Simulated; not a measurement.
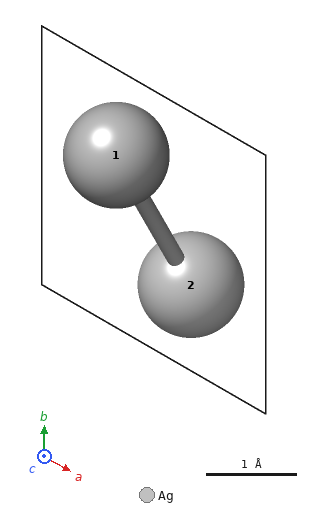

Starting structure of solid Ag (built on the hcp type) (coarse preliminary run). A ball-and-stick model of the cell of the calculation, seen along the c axis.

Theory: DFT PBE, scalar-relativistic, plane waves, PAW.

Input
```yaml
crystal:
  lattice:
    - [2.8918669462, 0.0, 0.0]
    - [-1.4459334731, 2.5044302398, 0.0]
    - [0.0, 0.0, 4.7233826788]
  atoms:
    - { symbol: Ag, position: [0.3333333333, 0.6666666667, 0.75] }
    - { symbol: Ag, position: [0.6666666667, 0.3333333333, 0.25] }
basis:
  ecutwfc: 600
  ecutrho_ratio: 5
kpoints:
  mp_grid: { grid: [8, 8, 4] }
hamiltonian:
  xc: pbe
scf:
  occupations: { method: gaussian, width: 0.05 }
output:
  forces: true
  stress: true
  eigenvalues: true
relax:
  f_tol: 0.03
  max_steps: 60
  cell: { stress_tol: 0.3 }
```

> Where does the relaxation end?

The energy falls by 13.1 meV per atom in 3 accepted moves (4 points after the start). All forces vanish by symmetry, so only the cell relaxes. Pressure: 5.03 GPa at the start and 0.00 GPa at the end. At 1 point the geometry stayed and the basis and grid were re-selected for the new cell (energy shift of less than 0.05 meV per atom at most each time). No atom moves by more than 0.005 Å relative to the cell. Cell: a = b 2.892 → 2.953 Å (+2.1 %), c 4.723 → 4.759 Å (+0.8 %). Volume +5.1 %. Among the contacts that change: Ag1–Ag1 2.892 → 2.953 Å, Ag1–Ag2 2.892 → 2.927 Å. The space group stays P6_3/mmc (No. 194). The run took about 10 core-seconds on a shared host.

History of the run:

```csv
step,"E − E(0), meV/atom","pressure, GPa","volume, Å³/atom",note
0,0.00,5.03,17.104,
1,-5.43,-3.19,18.703,
2,-13.00,-0.44,18.056,
3,-13.13,0.00,17.968,
4,-13.14,0.00,17.968,"same geometry, new basis"
```

Final geometry:

```xyz
2
Lattice="2.9528 0.0000 0.0000 -1.4764 2.5572 0.0000 0.0000 0.0000 4.7593" Properties=species:S:1:pos:R:3 pbc="T T T"
Ag    0.0000    1.7048    3.5695
Ag    1.4764    0.8524    1.1898
```

The end point in the same view:

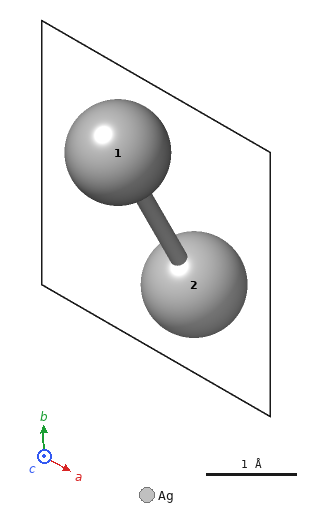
